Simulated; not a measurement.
# Simulated STM of Ni monolayer on Be(0001), started antiferromagnetic

Wanted: filled- and empty-state images of Ni monolayer on Be(0001), started antiferromagnetic.

Program: an electronic-structure code. Level of theory: plane-wave DFT, PBE, built-in PAW, in the first sound run; inputs show where later runs differ. Results are calculated unless marked as measured.

## 1. The structure

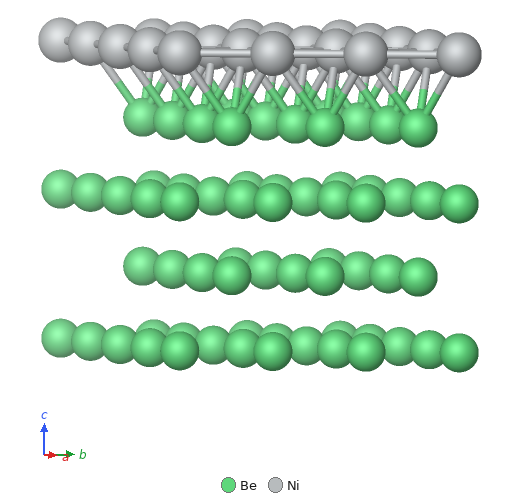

The cell as given, from the side, with the c axis up (beryllium green, nickel light grey). 2×3×1 cells are drawn. Some periodic images of atoms are drawn too.

The cell holds 10 atoms: 8 Be and 2 Ni. Cell: a = 4.580 Å, b = 2.290 Å, c = 24.177 Å, α = 90.0°, β = 90.0°, γ = 60.0°. Vacuum lies along c.

## 2. Relaxing the slab

The structure is relaxed first, because levels and dipoles at a surface follow the positions of the outer atoms.

input.yaml reads:

```yaml
crystal:
  lattice:
    - [4.58, 0.0, 0.0]
    - [1.145, 1.9831981747, 0.0]
    - [0.0, 0.0, 24.17686]
  atoms:
    - { symbol: Be, position: [0.0, 0.0, 0.3515758457] }
    - { symbol: Be, position: [0.5, 0.0, 0.3515758457] }
    - { symbol: Be, position: [0.33333333, 0.66666667, 0.4257879228] }
    - { symbol: Be, position: [0.83333333, 0.66666667, 0.4257879228] }
    - { symbol: Be, position: [0.0, 0.0, 0.5] }
    - { symbol: Be, position: [0.5, 0.0, 0.5] }
    - { symbol: Be, position: [0.33333333, 0.66666667, 0.5742120772] }
    - { symbol: Be, position: [0.83333333, 0.66666667, 0.5742120772] }
    - { symbol: Ni, position: [0.0, 0.0, 0.6484241543], spin: 3.0 }
    - { symbol: Ni, position: [0.5, 0.0, 0.6484241543], spin: -3.0 }
magnetization:
  spin_polarized: true
kpoints:
  mp_grid: { grid: [7, 14, 1] }
hamiltonian:
  xc: pbe
scf:
  occupations: { method: fermi_dirac, width: 0.1 }
  convergence: { dr2_threshold: 1.0e-08 }
efield:
  axis: 3
  dipole_correction: true
  ramp_position: 0.97
  ramp_width: 0.06
relax:
  f_tol: 0.015
  max_steps: 90
  constraints: [{ sites: [0, 1, 2, 3] }]
output:
  write_potential: true
  write_density: true
  volumetric_format: npy
```

Started as:

```sh
dft run input.yaml --threads 4 --pin off --max-ram 6144MiB --backend cpu --events-out ev --progress --plain --runs-dir out
```

Numbers of over 12 decimals in the logs are rounded to 6 here.

The log of the run:

```text
Warning: where an SCF of this run starts from atoms to list the orders of its open shells, Ni (site 8, from 0) starts with 2.00 μB on its 3d shell, in the place of the 3.00 μB that the deck gives it: its open shells can hold no more by Hund's first rule. To start from spheres of the given moment, type scf.initial_density.shell_occupations: []
Warning: where an SCF of this run starts from atoms to list the orders of its open shells, Ni (site 9, from 0) starts with -2.00 μB on its 3d shell, in the place of the -3.00 μB that the deck gives it: its open shells can hold no more by Hund's first rule. To start from spheres of the given moment, type scf.initial_density.shell_occupations: []
Engine: dft, aarch64-unknown-linux-gnu
Pseudopotentials: kind: paw
Pseudopotential: Be, paw, valence charge 2, recommended cutoff 420 eV (normal), Be.paw
Pseudopotential: Ni, paw, valence charge 18, recommended cutoff 420 eV (normal), Ni.paw
Functional definition: PBE
  parameter kappa = 0.804
  parameter beta = 0.066725
  exchange = pbe_x(kappa = kappa, mu = beta*pi^2/3)
  correlation = pbe_c(beta = beta)
Crystal: 10 atoms, lattice volume = 219.600 Å³
Basis set: ecut = 420 eV, 4315 PW (Γ), exchange–correlation on 64×32×324 points (8 copies of the dense FFT grid, shifted against one another)
Bands: 39, of which v1, the nominal top of the filled ones, is band 26 counted from 1 (25 counted from 0)
Symmetry: 2 space group operations
k-points: 32 of 98 (time reversal used)
Non-local potential: Be, projectors of the file, l = 0: 2, l = 1: 2, l = 2: 1
Non-local potential: Ni, projectors of the file, l = 0: 3, l = 1: 2, l = 2: 3, l = 3: 1
PAW form: soft (Blöchl's): semilocal exchange-correlation on the pseudo side does not see the compensation charge
PAW one-centre angular grid: Be, 110 points (default); XC on 64 Gauss nodes
PAW one-centre angular grid: Ni, 590 points (default); XC on 64 Gauss nodes
Initial density: superposition of atomic densities (neutral atoms: chi_scale 0, normalization atom)
Starting moments: Σ|m| = 6 μB on 2 of 10 sites
Initial wavefunctions: pseudopotential atomic-orbital guess
Functional: x = pbe(κ = 0.804, μ = 0.219515), c = pbe(β = 0.066725)
SCF iter   1: F=—  HF=-12419.178760 eV  |F-HF|=—  |Δ(HF+E_count)|=         —  Δρ=3.69e-2 (↑3.69e-2 ↓3.69e-2)  dr2=3.30e1  dr2_m=9.38e-1  M=-0.000 μB ∫|m|=3.024 μB  β_m=0.30  ethr=3.10e-3  p=0.000 e·Å  D=3.61e-7 V/Å  ΔV_dip=-0.00 eV  dr2_dipole=6.32e0  V_vac-E_F(+/−)=8.34/8.34 eV  ⟨swp⟩=12.3  Hψ=19099  notcnv=0  defer=108
Mixer restart at iter 1: flushing history
efield: sawtooth ramp at fractional position 0.9700 (set: `efield.ramp_position`, or a place that a band, a saddle search or an elastic batch's reference lends), width 0.0600; the density the first Hamiltonian is built on has a dipole p = 0.000 e·Å; the dipole correction subtracts the counter field D = 3.61e-7 V/Å, which shifts the + side's vacuum level by -0.00 eV against the − side's; the planar-averaged density in the ramp window peaks in size at 1.3e-5 e/Å³
preconditioner: auto → LDOS  [metal: Δε(μ)=0.022 eV  Ē_g=8.323 eV  σ=0.100 eV  W_gap=0.05  n_scr=38 (ndim 8)  ℏωp=15.0 eV  f_vac=0.530  D(μ)=4.81/eV (n_scr^D=32)]
spin=Collinear: LDOS preconditioning applied to the charge; magnetization (m = ρ↑ − ρ↓) channel mixes plain (no charge-response kernel on spin).
SCF iter   2: F=—  HF=-12417.868490 eV  |F-HF|=—  |Δ(HF+E_count)|=    1.31e0  Δρ=2.88e-2 (↑2.88e-2 ↓2.88e-2)  dr2=1.35e1  dr2_m=1.17e0  M=0.000 μB ∫|m|=2.630 μB  β_m=0.60  ethr=3.10e-3  p=0.009 e·Å  D=7.30e-3 V/Å  ΔV_dip=-0.18 eV  dr2_dipole=2.89e0  V_vac-E_F(+/−)=7.09/7.26 eV  ⟨swp⟩=2.4  Hψ=4368  notcnv=0  defer=168
density mixer auto → msr1: a metal under ldos (density of states about μ 1.54 of a free-electron gas's, 38 screened modes)
SCF iter   3: F=—  HF=-12419.165580 eV  |F-HF|=—  |Δ(HF+E_count)|=    1.30e0  Δρ=2.33e-2 (↑2.33e-2 ↓2.33e-2)  dr2=7.50e-1  dr2_m=9.00e-1  M=0.000 μB ∫|m|=1.587 μB  β_m=0.69  ethr=3.10e-3  p=0.012 e·Å  D=9.90e-3 V/Å  ΔV_dip=-0.24 eV  dr2_dipole=1.08e-2  V_vac-E_F(+/−)=5.20/5.44 eV  ⟨swp⟩=4.1  Hψ=5155  notcnv=0  defer=154
SCF iter   4: F=—  HF=-12419.630806 eV  |F-HF|=—  |Δ(HF+E_count)|=   4.65e-1  Δρ=2.07e-2 (↑2.07e-2 ↓2.07e-2)  dr2=1.09e0  dr2_m=4.77e-1  M=-0.000 μB ∫|m|=0.970 μB  β_m=0.85  ethr=1.44e-3  p=0.008 e·Å  D=6.73e-3 V/Å  ΔV_dip=-0.16 eV  dr2_dipole=3.84e-2  V_vac-E_F(+/−)=5.03/5.20 eV  ⟨swp⟩=3.3  Hψ=5292  notcnv=0  defer=205
SCF iter   5: F=—  HF=-12420.207447 eV  |F-HF|=—  |Δ(HF+E_count)|=   5.77e-1  Δρ=1.67e-2 (↑1.67e-2 ↓1.67e-2)  dr2=2.82e0  dr2_m=9.69e-2  M=-0.000 μB ∫|m|=0.567 μB  β_m=0.62  ethr=1.44e-3  p=0.054 e·Å  D=4.41e-2 V/Å  ΔV_dip=-1.07 eV  dr2_dipole=1.73e-1  V_vac-E_F(+/−)=4.04/5.11 eV  ⟨swp⟩=5.0  Hψ=6263  notcnv=0  defer=199
SCF iter   6: F=—  HF=-12419.672833 eV  |F-HF|=—  |Δ(HF+E_count)|=   5.35e-1  Δρ=5.72e-3 (↑5.69e-3 ↓5.72e-3)  dr2=1.68e-1  dr2_m=1.90e-2  M=-0.000 μB ∫|m|=0.284 μB  β_m=0.62  ethr=1.44e-3  p=0.013 e·Å  D=1.05e-2 V/Å  ΔV_dip=-0.25 eV  dr2_dipole=1.89e-2  V_vac-E_F(+/−)=4.99/5.25 eV  ⟨swp⟩=4.0  Hψ=5008  notcnv=0  defer=208
SCF iter   7: F=—  HF=-12419.653517 eV  |F-HF|=—  |Δ(HF+E_count)|=         —  Δρ=2.07e-3 (↑2.06e-3 ↓2.07e-3)  dr2=2.71e-2  dr2_m=2.71e-3  M=-0.000 μB ∫|m|=0.075 μB  β_m=0.62  ethr=3.24e-4  p=0.012 e·Å  D=9.52e-3 V/Å  ΔV_dip=-0.23 eV  dr2_dipole=6.81e-3  V_vac-E_F(+/−)=5.00/5.23 eV  ⟨swp⟩=2.2  Hψ=3892  notcnv=0  defer=221
SCF iter   8: F=—  HF=-12419.655574 eV  |F-HF|=—  |Δ(HF+E_count)|=   2.06e-3  Δρ=9.99e-4 (↑9.99e-4 ↓9.94e-4)  dr2=3.64e-3  dr2_m=1.04e-3  M=-0.000 μB ∫|m|=0.041 μB  β_m=0.79  ethr=5.20e-5  p=0.012 e·Å  D=1.03e-2 V/Å  ΔV_dip=-0.25 eV  dr2_dipole=6.09e-4  V_vac-E_F(+/−)=4.97/5.22 eV  ⟨swp⟩=1.9  Hψ=3197  notcnv=0  defer=221
SCF iter   9: F=—  HF=-12419.659306 eV  |F-HF|=—  |Δ(HF+E_count)|=   3.73e-3  Δρ=1.42e-3 (↑1.42e-3 ↓1.38e-3)  dr2=1.36e-3  dr2_m=3.89e-3  M=-0.000 μB ∫|m|=0.031 μB  β_m=0.56  ethr=7.00e-6  p=0.013 e·Å  D=1.07e-2 V/Å  ΔV_dip=-0.26 eV  dr2_dipole=5.71e-4  V_vac-E_F(+/−)=4.96/5.22 eV  ⟨swp⟩=3.1  Hψ=4838  notcnv=0  defer=221
SCF iter  10: F=—  HF=-12419.659118 eV  |F-HF|=—  |Δ(HF+E_count)|=   1.88e-4  Δρ=2.30e-4 (↑2.21e-4 ↓2.30e-4)  dr2=1.04e-4  dr2_m=9.54e-5  M=-0.000 μB ∫|m|=0.009 μB  β_m=0.67  ethr=2.62e-6  p=0.013 e·Å  D=1.05e-2 V/Å  ΔV_dip=-0.25 eV  dr2_dipole=5.05e-5  V_vac-E_F(+/−)=4.97/5.22 eV  ⟨swp⟩=2.2  Hψ=3303  notcnv=0  defer=221
[...]
SCF iter   3: F=—  HF=-12419.660691 eV  |F-HF|=—  |Δ(HF+E_count)|=   7.96e-3  Δρ=2.04e-4 (↑2.04e-4 ↓2.04e-4)  dr2=6.63e-4  dr2_m=4.93e-5  M=-0.000 μB ∫|m|=0.002 μB  β_m=0.55  ethr=2.02e-6  p=0.012 e·Å  D=1.01e-2 V/Å  ΔV_dip=-0.24 eV  dr2_dipole=4.07e-6  V_vac-E_F(+/−)=4.97/5.22 eV  ⟨swp⟩=2.0  Hψ=4328  notcnv=0  defer=222
SCF iter   4: F=—  HF=-12419.660616 eV  |F-HF|=—  |Δ(HF+E_count)|=   7.50e-5  Δρ=3.90e-5 (↑3.87e-5 ↓3.90e-5)  dr2=2.98e-5  dr2_m=2.24e-6  M=-0.000 μB ∫|m|=0.002 μB  β_m=0.63  ethr=1.28e-6  p=0.012 e·Å  D=9.57e-3 V/Å  ΔV_dip=-0.23 eV  dr2_dipole=1.52e-5  V_vac-E_F(+/−)=4.98/5.22 eV  ⟨swp⟩=2.1  Hψ=3414  notcnv=0  defer=222
SCF iter   5: F=—  HF=-12419.660621 eV  |F-HF|=—  |Δ(HF+E_count)|=   4.44e-6  Δρ=3.85e-5 (↑3.84e-5 ↓3.85e-5)  dr2=6.27e-6  dr2_m=4.41e-7  M=-0.000 μB ∫|m|=0.001 μB  β_m=0.51  ethr=5.73e-8  p=0.012 e·Å  D=9.71e-3 V/Å  ΔV_dip=-0.23 eV  dr2_dipole=5.04e-8  V_vac-E_F(+/−)=4.98/5.22 eV  ⟨swp⟩=3.4  Hψ=4482  notcnv=0  defer=222
SCF iter   6: F=—  HF=-12419.660619 eV  |F-HF|=—  |Δ(HF+E_count)|=   1.92e-6  Δρ=1.21e-5 (↑1.21e-5 ↓1.21e-5)  dr2=7.31e-7  dr2_m=2.20e-7  M=-0.000 μB ∫|m|=0.001 μB  β_m=0.49  ethr=1.21e-8  p=0.012 e·Å  D=9.67e-3 V/Å  ΔV_dip=-0.23 eV  dr2_dipole=1.53e-7  V_vac-E_F(+/−)=4.98/5.22 eV  ⟨swp⟩=2.0  Hψ=3386  notcnv=0  defer=222
SCF iter   7: F=—  HF=-12419.660619 eV  |F-HF|=—  |Δ(HF+E_count)|=   2.24e-7  Δρ=6.73e-6 (↑6.72e-6 ↓6.73e-6)  dr2=1.10e-7  dr2_m=8.64e-8  M=-0.000 μB ∫|m|=0.000 μB  β_m=0.75  ethr=1.41e-9  p=0.012 e·Å  D=9.68e-3 V/Å  ΔV_dip=-0.23 eV  dr2_dipole=3.25e-8  V_vac-E_F(+/−)=4.98/5.22 eV  ⟨swp⟩=2.1  Hψ=3542  notcnv=0  defer=222
SCF iter   8: F=—  HF=-12419.660619 eV  |F-HF|=—  |Δ(HF+E_count)|=   2.18e-7  Δρ=2.23e-6 (↑2.23e-6 ↓2.12e-6)  dr2=1.65e-7  dr2_m=5.41e-9  M=-0.000 μB ∫|m|=0.000 μB  β_m=0.73  ethr=2.11e-10  p=0.012 e·Å  D=9.69e-3 V/Å  ΔV_dip=-0.23 eV  dr2_dipole=6.76e-8  V_vac-E_F(+/−)=4.98/5.22 eV  ⟨swp⟩=2.6  Hψ=4345  notcnv=0  defer=222
SCF iter   9: F=—  HF=-12419.660619 eV  |F-HF|=—  |Δ(HF+E_count)|=   2.03e-8  Δρ=1.23e-6 (↑1.23e-6 ↓1.19e-6)  dr2=7.01e-8  dr2_m=6.61e-10  M=-0.000 μB ∫|m|=0.000 μB  β_m=0.47  ethr=2.11e-10  p=0.012 e·Å  D=9.69e-3 V/Å  ΔV_dip=-0.23 eV  dr2_dipole=2.93e-8  V_vac-E_F(+/−)=4.98/5.22 eV  ⟨swp⟩=1.0  Hψ=2496  notcnv=0  defer=222
SCF iter  10: F=—  HF=-12419.660619 eV  |F-HF|=—  |Δ(HF+E_count)|=  1.31e-10  Δρ=5.38e-7 (↑5.38e-7 ↓5.18e-7)  dr2=6.68e-9  dr2_m=6.03e-11  M=-0.000 μB ∫|m|=0.000 μB  β_m=0.73  ethr=1.35e-10  p=0.012 e·Å  D=9.69e-3 V/Å  ΔV_dip=-0.23 eV  dr2_dipole=2.13e-9  V_vac-E_F(+/−)=4.98/5.22 eV  ⟨swp⟩=1.1  Hψ=2508  notcnv=0  defer=222
SCF iter  11: F=-12419.660619 eV  HF=-12419.660619 eV  |F-HF|=5.55e-9  |Δ(HF+E_count)|=   1.06e-9  Δρ=3.37e-7 (↑3.24e-7 ↓3.37e-7)  dr2=4.31e-9  dr2_m=6.27e-12  M=-0.000 μB ∫|m|=0.000 μB  ethr=1.29e-11  p=0.012 e·Å  D=9.69e-3 V/Å  ΔV_dip=-0.23 eV  dr2_dipole=1.60e-9  V_vac-E_F(+/−)=4.98/5.22 eV  ⟨swp⟩=7.0  Hψ=15051  notcnv=0
the starting moments were not kept: the SCF closed with an absolute magnetisation of 3.1e-6 μB, where they sum to 6 μB in size (2 sites). That is at most 0.1 of that sum. Measured as dr2_m measures the in/out step, that magnetisation stands 2.2e-12 eV from none, at or under the dr2_threshold of 1.0e-8 eV: it is no larger than a step whose dr2_m would equal this threshold.
SCF 3 converged in 11 iterations: F = -12419.660619 eV  dr2 = 4.31e-9
relax step   3: F+E_penalty+E_count = -12419.66061922 eV  Δ(F+E_penalty+E_count) = -2.299e-4 eV  max|allowed force component| = 7.785e-3 eV/Å  Δτ_max = 0.0101 Å  (11 SCF iters, accepted)
NSCF: frozen V_eff on 32 k-points
the band table was solved once a step of the walk had ended and its energy, with any forces and stress, was formed, with the checks that follow a solve (16272 applications of the Hamiltonian). They found nothing against the state; the energy, forces and stress were not computed again (output.eigenvalues in the input reference)
SCF converged after 11 iterations
Magnetization: -0.0000 μB (26.0000 up, 26.0000 down)
Absolute magnetization: 0.0000 μB (∫|ρ↑−ρ↓|, with the PAW one-centre terms)
Spin contamination: 0.0000 ħ² per cell (⟨S²⟩ above its minimum at these occupations)
Per-site moments (μB) at R_I (Å): [(9.257610074448795e-8, 0.919351), (-9.332393237079378e-8, 0.919351), (-3.913991049776589e-10, 0.919351), (-7.380187514935055e-9, 0.919351), (6.408961933456378e-8, 0.921542), (-9.80276770508226e-8, 0.921542), (-1.3920352210796738e-8, 0.921786), (-1.0553746869755465e-9, 0.921786), (-5.168893126637613e-8, 0.921786), (-6.718834489164666e-7, 0.921786)]
Free energy (F): -12419.660619 eV
Harris-Foulkes:  -12419.660619 eV  (|F-HF|=5.55e-9)
Internal energy: -12419.524731 eV  (E = F + TS)
E sigma→0 (E₀):  -12419.592675 eV
Entropy (-TS):   -0.135888 eV (-13.589 meV/atom)
Fermi energy:    0.964228 eV
Dipole field:    D = 0.009737 V/Å  (p = 0.011817 e·Å, saw-weighted, corrected)
Work function:   Φ+ = 4.9825 eV   Φ− = 5.2178 eV
Levels:          The Fermi level and band energies are counted from a zero that moves with the ramp; work functions are not
--- Per-component energies (eV) ---
  E_band       = -1244.329162
  E_kinetic    = 731.770151
  E_local      = -64426.739504  (includes V_loc(G=0)·N_el)
  E_nonlocal   = 1307.429991
  E_hartree    = 31295.174186
  E_xc         = -326.321565
  E_vxc        = -383.123107  (∫ρ·V_xc dr)
  E_paw        = -3736.435318  (= ΣΔE_a)
  E_vpaw       = -1062.907593  (= ΣTr[D̂ρ^β])
  E_aug_tail   = 0.000953  (compensation charges beyond the density's cutoff)
  E_efield     = 0.000058  (sawtooth field / dipole correction)
  E_vefield    = -1.128623  (∫n·V_field dr)
  E_ewald      = 22735.596316
  E_smearing   = -0.135888  (= −TS)
  E_closure    = 0.000000  (closes the sum)
  Σ components = -12419.660619   (vs F -12419.660619, Δ=0.00e0)
--- Forces (eV/Å), atoms counted from 1 ---
  atom   1  Be    -0.00000001     0.00000001    -0.08288684
  atom   2  Be    -0.00000003     0.00000002    -0.08288682
  atom   3  Be     0.00000009    -0.00000005     0.08335533
  atom   4  Be    -0.00000006     0.00000003     0.08335522
  atom   5  Be    -0.00000043     0.00000025     0.00129575
  atom   6  Be     0.00000043    -0.00000025     0.00129462
  atom   7  Be     0.00000166    -0.00000096    -0.00778427
  atom   8  Be    -0.00000165     0.00000095    -0.00778458
  atom   9  Ni    -0.00000072     0.00000041     0.00600223
  atom  10  Ni     0.00000071    -0.00000041     0.00600119
  max |Σ_I F_I| component: 3.82e-5 eV/Å
--- Band table (eV; the first three rows and the last of 64) ---
  k-point 0 ↑: bands = [... 22 lower, -0.2868, 0.0067, 0.4048, 0.5056, 0.5056, 1.2452, 1.8650, 3.6331, ... 9 higher]
  k-point 1 ↑: bands = [... 22 lower, -0.4960, -0.1001, 0.2584, 0.4806, 0.7723, 0.8003, 2.3917, 3.5872, ... 9 higher]
  k-point 2 ↑: bands = [... 22 lower, -0.5519, -0.3618, -0.0645, 0.4111, 0.8766, 1.4089, 2.9565, 3.8149, ... 9 higher]
  k-point 31 ↓: bands = [... 22 lower, 0.0935, 0.0935, 0.1999, 0.1999, 0.3916, 0.3916, 2.7536, 2.7536, ... 9 higher]
--- Relaxed structure (3 steps of the walk, 3 accepted, 0 SCFs on fresh bases) ---
  F+E_penalty+E_count = -12419.66061922 eV   max|allowed force component| = 7.785e-3 eV/Å
  atoms:
    - { symbol: Be, position: [0.0, 0.0, 0.351576] }
    - { symbol: Be, position: [0.5, 0, 0.351576] }
    - { symbol: Be, position: [0.33333333, 0.66666667, 0.425788] }
    - { symbol: Be, position: [0.83333333, 0.66666667, 0.425788] }
    - { symbol: Be, position: [6.393727214000123e-9, -6.393727214000123e-9, 0.500273] }
    - { symbol: Be, position: [0.500000, 1.4000237552435627e-8, 0.500273] }
    - { symbol: Be, position: [0.333333, 0.666667, 0.575042] }
    - { symbol: Be, position: [0.833333, 0.666667, 0.575042] }
    - { symbol: Ni, position: [3.529065431298902e-10, -3.529065431298908e-10, 0.649557] }
    - { symbol: Ni, position: [0.500000, 7.855633041737335e-9, 0.649557] }
```

Wall time 63 s (4 threads of Arm Neoverse V1, shared host); peak memory 0.81 GiB.

The steps of the relaxation:

| step | energy less that of the first step (eV) | largest force component (eV/Å) |
| --- | --- | --- |
| 1 | 0.0000 | 0.0569 |
| 2 | -0.0012 | 0.0307 |
| 3 | -0.0015 | 0.0078 |

The run keeps the 2 symmetry operations that it works with, so distortions that break them were not tested.

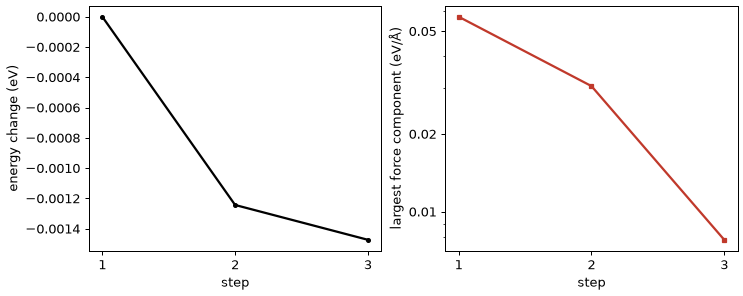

Energy and largest force along the relaxation.

The atoms that moved most (Å):

| atom | dx | dy | dz | length |
| --- | --- | --- | --- | --- |
| Ni9 | 0.000 | 0.000 | 0.027 | 0.027 |
| Ni10 | 0.000 | 0.000 | 0.027 | 0.027 |
| Be8 | 0.000 | 0.000 | 0.020 | 0.020 |
| Be7 | 0.000 | 0.000 | 0.020 | 0.020 |
| Be6 | 0.000 | 0.000 | 0.007 | 0.007 |
| Be5 | 0.000 | 0.000 | 0.007 | 0.007 |

This step gave:

```
energy at zero smearing        : -12419.5927 eV
work function, upper face      : 4.982 eV
work function, lower face      : 5.218 eV
dipole along the normal        : 0.01182 e·Å
step between the vacuum levels : -0.2354 eV
```

The relaxation took 3 steps and lowered the energy by 0.0015 eV; the largest force on the free atoms ends at 0.0078 eV/Å.

The work function of the upper face is 4.98 eV.

(Continued in part 2 of 3.)

[Logs are printed without paths, hosts, clocks, repeated set-up lines and the standing remarks that a program may print on its own settings, such as how far it seeks lower states.]

[Hosts, paths, dates, database ids (printed as entryN), source tags and the programs' standing remarks are cut or masked in the printed files.]
